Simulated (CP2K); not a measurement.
**CH2GaN (SMILES N#[C][GaH2]) at GFN1-xTB**

What is the energy difference between two shapes of CH2GaN at GFN1-xTB? 

Program for the calculation: CP2K 2026.2.

**1. Starting point**

CH2GaN has 5 atoms, charge 0, and is taken as a singlet. SMILES: `N#[C][GaH2]`. Geometry: a GFN2-xTB relaxation, a rough one for these elements and not checked as a minimum.

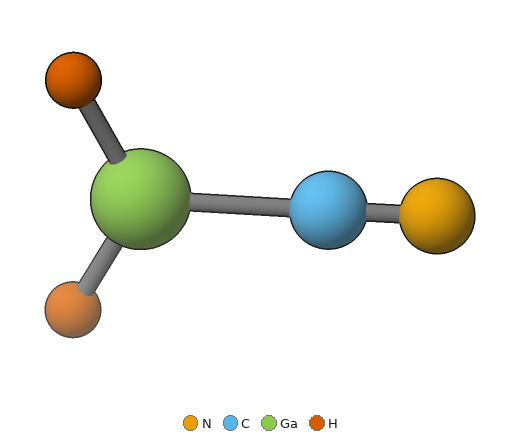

Viewed from a chosen angle; nitrogen amber, carbon blue, gallium green, hydrogen orange.

**2. Energy and forces at GFN1-xTB**

Contents of qs.inp:

```
&FORCE_EVAL
  METHOD QUICKSTEP
  &DFT
    &QS
      METHOD XTB
      EPS_DEFAULT 1.0E-10
      &XTB
        GFN_TYPE 1
        CHECK_ATOMIC_CHARGES F
      &END XTB
    &END QS
    &POISSON
      PERIODIC NONE
      POISSON_SOLVER ANALYTIC
    &END POISSON
    &SCF
      SCF_GUESS ATOMIC
      EPS_SCF 1.0E-07
      MAX_SCF 40
      &OT
        MINIMIZER DIIS
        PRECONDITIONER FULL_ALL
      &END OT
      &OUTER_SCF
        EPS_SCF 1.0E-07
        MAX_SCF 8
      &END OUTER_SCF
    &END SCF
    # extra output
    &PRINT
      &MOMENTS
        PERIODIC F
        REFERENCE COM
        MAX_MOMENT 1
      &END MOMENTS
      &MO_CUBES
        NLUMO 3
        NHOMO -1
        WRITE_CUBE F
      &END MO_CUBES
      &HIRSHFELD OFF
      &END HIRSHFELD
    &END PRINT
  &END DFT
  # structure
  &SUBSYS
    # vacuum box
    &CELL
      ABC 15.5 14.9 14.1
      PERIODIC NONE
    &END CELL
    &COORD
      UNIT bohr
      N      3.2319419    -2.0149961     2.4643540
      C      1.6768674    -1.0443571     1.2958797
      Ga    -0.9963770     0.6190176    -0.7590463
      H     -3.3596496    -1.0002131    -1.4825657
      H     -0.5528016     3.4405299    -1.5186406
    &END COORD
    &TOPOLOGY
      &CENTER_COORDINATES
      &END CENTER_COORDINATES
    &END TOPOLOGY
  &END SUBSYS
  # extra output
  &PRINT
    &FORCES ON
    &END FORCES
  &END PRINT
&END FORCE_EVAL

&GLOBAL
  PROJECT qs
  RUN_TYPE ENERGY_FORCE
  PRINT_LEVEL MEDIUM
&END GLOBAL
```

Started as:

```sh
$ OMP_NUM_THREADS=1 cp2k.psmp qs.inp > qs.out
```

Log:

```text
CP2K| version string:                                       CP2K version 2026.2
 CP2K| Input file name                                                    qs.inp

 GLOBAL| Basis set file name                                           BASIS_SET
 GLOBAL| Potential file name                                           POTENTIAL
 GLOBAL| Coordinate file name                                      __STD_INPUT__
 GLOBAL| Method name                                                        CP2K
 GLOBAL| Project name                                                         qs
 GLOBAL| Run type                                                   ENERGY_FORCE
 GLOBAL| FFT library                                                       FFTW3
 GLOBAL| Diagonalization library                                       ScaLAPACK
 GLOBAL| Global print level                                               MEDIUM
 GLOBAL| Total number of message passing processes                             1
 GLOBAL| Number of threads for this process                                    1
 GLOBAL| CPU model name                                                  UNKNOWN

 CELL| Volume [angstrom^3]:                                          3256.395000
 CELL| Vector a [angstrom]:      15.500     0.000     0.000   |a| =    15.500000
 CELL| Vector b [angstrom]:       0.000    14.900     0.000   |b| =    14.900000
 CELL| Vector c [angstrom]:       0.000     0.000    14.100   |c| =    14.100000
 CELL| Angle (b,c), alpha [degree]:                                    90.000000
 CELL| Angle (a,c), beta  [degree]:                                    90.000000
 CELL| Angle (a,b), gamma [degree]:                                    90.000000
 CELL| Numerically orthorhombic:                                             YES
 CELL| Periodicity                                                          NONE

 GENERATE|  Preliminary Number of Bonds generated:                             0
 GENERATE|  Achieved consistency in connectivity generation.

 xTB| Parameter file                                             xTB1_parameters
 xTB| Basis expansion STO-NG                                                   6
 xTB| Basis expansion STO-NG for Hydrogen                                      4
 xTB| Repulsive pair potential accuracy                               0.1000E-09
 xTB| Repulsive enhancement factor                                      0.000000
 xTB| Halogen interaction potential                                            T
 xTB| Halogen interaction potential cutoff radius                         20.000
 xTB| Nonbonded interactions                                                   F
 xTB| vdW potential type:                                              DFTD3(BJ)
 xTB| D3 Dispersion: Parameter                                         dftd3.dat
 xTB| Huckel constants ks kp kd                        1.850     2.250     2.000
 xTB| Huckel constants ksp k2sh                                  2.080     2.850
 xTB| Mataga-Nishimoto exponent                                            2.000
 xTB| Repulsion potential exponent                                         1.500
 xTB| Coordination number scaling kcn(s) kcn(p) kc     0.006    -0.003    -0.005
 xTB| Electronegativity scaling                                           -0.007
 xTB| Halogen potential scaling kxr kx2                          1.300     0.440
 xTB| SCC mixer:                                                       AUTO
 xTB| tblite accuracy:                                                 1.000E+00
 xTB| tblite SCC mixer damping:                                            0.400
 xTB| tblite SCC mixer iterations:                                           250
 xTB| tblite SCC mixer memory:                                               250
 xTB| tblite SCC mixer solver:                                         GVD
 xTB| tblite SCC mixer omega0:                                         1.000E-02
 xTB| tblite SCC mixer min weight:                                     1.000E+00
 xTB| tblite SCC mixer max weight:                                     1.000E+05
 xTB| tblite SCC mixer weight factor:                                  1.000E-02

 vdW POTENTIAL|                                                   Pair Potential
 vdW POTENTIAL|          DFT-D3 (Version 3.1)
 vdW POTENTIAL|          Potential Form: S. Grimme et al, JCP 132: 154104 (2010)
 vdW POTENTIAL|          BJ Damping: S. Grimme et al, JCC 32: 1456 (2011)
 vdW POTENTIAL|          Cutoff Radius [Bohr]:                             15.00
 vdW POTENTIAL|          s6 Scaling Factor:                               1.0000
 vdW POTENTIAL|          a1 Damping Factor:                               0.6300
 vdW POTENTIAL|          s8 Scaling Factor:                               2.4000
 vdW POTENTIAL|          a2 Damping Factor:                               5.0000
 vdW POTENTIAL|          Cutoff for CN calculation:                   0.1000E-05

 ATOMIC KIND INFORMATION

  1. Atomic kind: N                                     Number of atoms:       1

     Orbital Basis Set                                           Nitrogen_STO-6G

       Number of orbital shell sets:                                           2
       Number of orbital shells:                                               2
       Number of primitive Cartesian functions:                               12
       Number of Cartesian basis functions:                                    4
       Number of spherical basis functions:                                    4
       Norm type:                                                              2

     AE Potential information for                                       Nitrogen
       Gaussian exponent of the core charge distribution:               3.555556
       Electronic configuration (s p d ...):                       2   3   0   0

  2. Atomic kind: C                                     Number of atoms:       1

     Orbital Basis Set                                             Carbon_STO-6G

       Number of orbital shell sets:                                           2
       Number of orbital shells:                                               2
       Number of primitive Cartesian functions:                               12
       Number of Cartesian basis functions:                                    4
       Number of spherical basis functions:                                    4
       Norm type:                                                              2

     AE Potential information for                                         Carbon
       Gaussian exponent of the core charge distribution:               3.373250
       Electronic configuration (s p d ...):                       2   2   0   0

  3. Atomic kind: Ga                                    Number of atoms:       1

     Orbital Basis Set                                            Gallium_STO-6G

       Number of orbital shell sets:                                           3
       Number of orbital shells:                                               3
       Number of primitive Cartesian functions:                               18
       Number of Cartesian basis functions:                                   10
       Number of spherical basis functions:                                    9
       Norm type:                                                              2

     AE Potential information for                                        Gallium
       Gaussian exponent of the core charge distribution:               1.259763
       Electronic configuration (s p d ...):                       2   1   0   0

  4. Atomic kind: H                                     Number of atoms:       2

     Orbital Basis Set                                           Hydrogen_STO-4G

       Number of orbital shell sets:                                           2
       Number of orbital shells:                                               2
       Number of primitive Cartesian functions:                               16
       Number of Cartesian basis functions:                                    2
       Number of spherical basis functions:                                    2
       Norm type:                                                              2

     AE Potential information for                                       Hydrogen
       Gaussian exponent of the core charge distribution:              12.500000
       Electronic configuration (s p d ...):                       1   0   0   0

 MOLECULE KIND INFORMATION

 All atoms are their own molecule, skipping detailed information

 TOTAL NUMBERS AND MAXIMUM NUMBERS

  Total number of            - Atomic kinds:                                   4
                             - Atoms:                                          5
                             - Shell sets:                                    11
                             - Shells:                                        11
                             - Primitive Cartesian functions:                 74
                             - Cartesian basis functions:                     22
                             - Spherical basis functions:                     21

  Maximum angular momentum of the orbital basis functions:                     2

 MODULE QUICKSTEP: ATOMIC COORDINATES IN ANGSTROM

   Atom Kind Element         X             Y             Z       Z(eff)     Mass
      1    1 N     7      9.494060      6.006530      8.103855   5.0000  14.0067
      2    2 C     6      8.671150      6.520170      7.485525   4.0000  12.0107
      3    3 Ga   31      7.256530      7.400390      6.398105   3.0000  69.7230
      4    4 H     1      6.005940      6.543530      6.015235   1.0000   1.0079
      5    4 H     1      7.491260      8.893470      5.996145   1.0000   1.0079

 SCF PARAMETERS         Density guess:                                    ATOMIC
                        --------------------------------------------------------
                        max_scf:                                              40
                        max_scf_history:                                       0
                        max_diis:                                              4
                        --------------------------------------------------------
                        eps_scf:                                        1.00E-07
                        eps_scf_history:                                0.00E+00
                        eps_diis:                                       0.00E+00
                        eps_eigval:                                     1.00E-05
                        --------------------------------------------------------
                        level_shift [a.u.]:                             0.000000
                        --------------------------------------------------------
                        Outer loop SCF in use
                        No variables optimised in outer loop
                        eps_scf                                         1.00E-07
                        max_scf                                                8
                        No outer loop optimization
                        step_size                                       5.00E-01

 PW_GRID| Information for grid number                                          1
 PW_GRID| Cutoff [a.u.]                                                      1.0
 PW_GRID| spherical cutoff:                                                   NO
 PW_GRID|   Bounds   1             -7       7                Points:          15
 PW_GRID|   Bounds   2             -7       7                Points:          15
 PW_GRID|   Bounds   3             -6       5                Points:          12
 PW_GRID| Volume element (a.u.^3)   8.139         Volume (a.u.^3)     21975.2430
 PW_GRID| Grid span                                                    FULLSPACE

 POISSON| Solver                                                        ANALYTIC
 POISSON| Periodicity                                                       NONE

 Extrapolation method: initial_guess

 Number of electrons:                                                         14
 Number of occupied orbitals:                                                  7
 Number of molecular orbitals:                                                 7

 Number of orbital functions:                                                 21
 Number of independent orbital functions:                                     21

 SCF WAVEFUNCTION OPTIMIZATION

  ----------------------------------- OT ---------------------------------------
  Minimizer      : DIIS                : direct inversion
                                         in the iterative subspace
                                         using   7 DIIS vectors
                                         safer DIIS on
  Preconditioner : FULL_ALL            : diagonalization, state selective
  Precond_solver : DEFAULT
  stepsize       :    0.15000000                  energy_gap     :    0.08000000
  eps_taylor     :   0.10000E-15                  max_taylor     :             4
  ----------------------------------- OT ---------------------------------------

  Step     Update method      Time    Convergence         Total energy    Change
  ------------------------------------------------------------------------------
     1 OT DIIS     0.15E+00    0.0     0.17796596        -7.5547076573 -7.55E+00
     2 OT DIIS     0.15E+00    0.0     0.26067484        -7.2169843172  3.38E-01
     3 OT DIIS     0.15E+00    0.0     0.08800032        -7.6174744197 -4.00E-01
     4 OT DIIS     0.15E+00    0.0     0.04918456        -7.6468722349 -2.94E-02
     5 OT DIIS     0.15E+00    0.0     0.00803312        -7.6571662351 -1.03E-02
     6 OT DIIS     0.15E+00    0.0     0.00042784        -7.6574392042 -2.73E-04
     7 OT DIIS     0.15E+00    0.0     0.00049979        -7.6574409416 -1.74E-06
     8 OT DIIS     0.15E+00    0.0     0.00019097        -7.6574417929 -8.51E-07
     9 OT DIIS     0.15E+00    0.0     0.00004491        -7.6574419327 -1.40E-07
    10 OT DIIS     0.15E+00    0.0     0.00000523        -7.6574419410 -8.26E-09
    11 OT DIIS     0.15E+00    0.0     0.00000128        -7.6574419412 -1.46E-10
    12 OT DIIS     0.15E+00    0.0     0.00000038        -7.6574419412 -1.15E-11
    13 OT DIIS     0.15E+00    0.0     0.00000012        -7.6574419412 -1.31E-12
    14 OT DIIS     0.15E+00    0.0     0.00000002        -7.6574419412 -8.97E-14

  *** SCF run converged in    14 steps ***

  Core Hamiltonian energy:                                     -7.78575956564445
  Repulsive potential energy:                                   0.11436382844255
  Electronic energy:                                            0.01243875763183
  DFTB3 3rd order energy:                                       0.00251462637935
  Dispersion energy:                                           -0.00099958797347
  Correction for halogen bonding:                               0.00000000000000

  Total energy:                                                -7.65744194116419

  outer SCF iter =    1 RMS gradient =   0.20E-07 energy =         -7.6574419412
  outer SCF loop converged in   1 iterations or   14 steps

 MULLIKEN POPULATION ANALYSIS

  # Atom   Element   Kind        Atomic population                    Net charge
       1     N          1                 5.262522                     -0.262522
       2     C          2                 3.912303                      0.087697
       3     Ga         3                 2.622195                      0.377805
       4     H          4                 1.101287                     -0.101287
       5     H          4                 1.101693                     -0.101693
 # Total charge                          14.000000                      0.000000

 TB_DIPOLE| Dipole type                                             non-periodic
 TB_DIPOLE| Ref. Point [Bohr]      14.62734695      13.41533207      12.78970482
 TB_DIPOLE| Moment [a.u.]          -0.68133216       0.42269177      -0.51547451
 TB_DIPOLE| Moment [Debye]         -1.73177346       1.07437521      -1.31020540
 TB_DIPOLE| Derivative [a.u.]       0.00000000       0.00000000       0.00000000

 -------------------------------------------------------------------------------
 ----                             MULTIGRID INFO                            ----
 -------------------------------------------------------------------------------
 total grid count     :          3422              cutoff [a.u.]            1.00

 PW_GRID| Information for grid number                                          2
 PW_GRID| Cutoff [a.u.]                                                      1.0
 PW_GRID| spherical cutoff:                                                   NO
 PW_GRID|   Bounds   1             -7       7                Points:          15
 PW_GRID|   Bounds   2             -7       7                Points:          15
 PW_GRID|   Bounds   3             -6       5                Points:          12
 PW_GRID| Volume element (a.u.^3)   8.139         Volume (a.u.^3)     21975.2430
 PW_GRID| Grid span                                                    FULLSPACE

 POISSON| Solver                                                        ANALYTIC
 POISSON| Periodicity                                                       NONE

  Eigenvalues of the occupied subspace spin            1
 ---------------------------------------------
      -0.73938993     -0.58311647     -0.52743400     -0.49564917
      -0.49317833     -0.46877900     -0.45194592
 Fermi Energy [eV] :  -12.298074

 ENERGY| Total FORCE_EVAL ( QS ) energy [hartree]             -7.657441941164187

 FORCES| Atomic forces [hartree/bohr]
 FORCES|   Atom     x               y               z               |f|
 FORCES|      1  1.08325420E-02 -6.72268624E-03  8.27013158E-03   1.51964980E-02
 FORCES|      2 -1.45253119E-02  8.90774003E-03 -1.11596286E-02   2.03683536E-02
 FORCES|      3 -8.48292770E-04  7.38764447E-04 -6.27861913E-04   1.28824847E-03
 FORCES|      4  5.38711354E-03  3.41027416E-03  1.73946039E-03   6.60883383E-03
 FORCES|      5 -8.46050839E-04 -6.33409240E-03  1.77789853E-03   6.63305749E-03
 FORCES| Sum     5.50774704E-17 -8.76035355E-17  2.17924637E-16
 FORCES| Total atomic force                                       2.41244802E-16

 MEMORY| Estimated peak process memory [MiB]                                 153

 -------------------------------------------------------------------------------
 ----                             MULTIGRID INFO                            ----
 -------------------------------------------------------------------------------
 total grid count     :          5982              cutoff [a.u.]            1.00

 -------------------------------------------------------------------------------
 -                                                                             -
 -                                T I M I N G                                  -
 -                                                                             -
 -------------------------------------------------------------------------------
 SUBROUTINE                       CALLS  ASD         SELF TIME        TOTAL TIME
                                MAXIMUM       AVERAGE  MAXIMUM  AVERAGE  MAXIMUM
 CP2K                                 1  1.0    0.005    0.005    0.148    0.148
 qs_forces                            1  2.0    0.000    0.000    0.087    0.087
 qs_energies                          1  3.0    0.000    0.000    0.087    0.087
 scf_env_do_scf                       1  4.0    0.000    0.000    0.081    0.081
 scf_env_do_scf_inner_loop           14  5.0    0.001    0.001    0.077    0.077
 qs_scf_new_mos                      14  6.0    0.000    0.000    0.072    0.072
 qs_scf_loop_do_ot                   14  7.0    0.000    0.000    0.072    0.072
 ot_scf_mini                         14  8.0    0.000    0.000    0.069    0.069
 dbcsr_multiply_generic             331 11.1    0.004    0.004    0.066    0.066
 qs_init_subsys                       1  2.0    0.003    0.003    0.055    0.055
 ot_mini                             14  9.0    0.000    0.000    0.047    0.047
 qs_dispersion_pairpot_init           1  3.0    0.046    0.046    0.046    0.046
 qs_ot_get_derivative                14 10.0    0.000    0.000    0.037    0.037
 make_m2s                           662 12.1    0.002    0.002    0.028    0.028
 qs_ot_get_derivative_diag           13 11.0    0.000    0.000    0.027    0.027
 -------------------------------------------------------------------------------

 -------------------------------------------------------------------------------
```

Wall time 0.34 s (1 thread of Arm Neoverse V2, shared host).

(Continued in part 2 of 2.)
